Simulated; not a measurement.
# Amorphous Si₀.₈₀Ge₀.₂₀: ring sizes

Amorphous Si₀.₈₀Ge₀.₂₀ at 2.93 g/cm³. 132 atoms were melted at 3500 K with Tersoff's potential (1989) and cooled to 500 K at 5 K/ps, then annealed at 1000 K for 20 ps. After that the atoms were relaxed with PBEsol in the fixed cell. The density was set from the start.

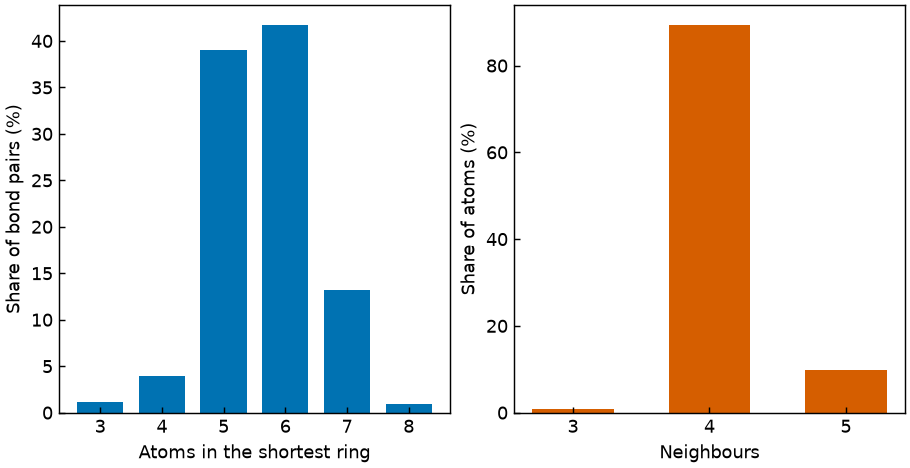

For every two bonds that meet at an atom, the left panel takes the smallest closed loop of bonds that runs through both. In crystalline silicon, germanium and diamond this is always a ring of six. Here 42 % of the pairs close in six atoms, 39 % in five and 13 % in seven. 89 % of the atoms have four neighbours, 10 % five and 1 % three. Odd rings can't occur in a diamond lattice, so they measure how far the network is from a crystal.

Unless a measurement is named, the values are calculated.

The run (relaxation of atoms, PBEsol, Si53Ge13, 132 atoms, k-mesh 1×1×1, cutoff 420 eV) took 8.7 min on 4 threads of Arm Neoverse V1, shared host.
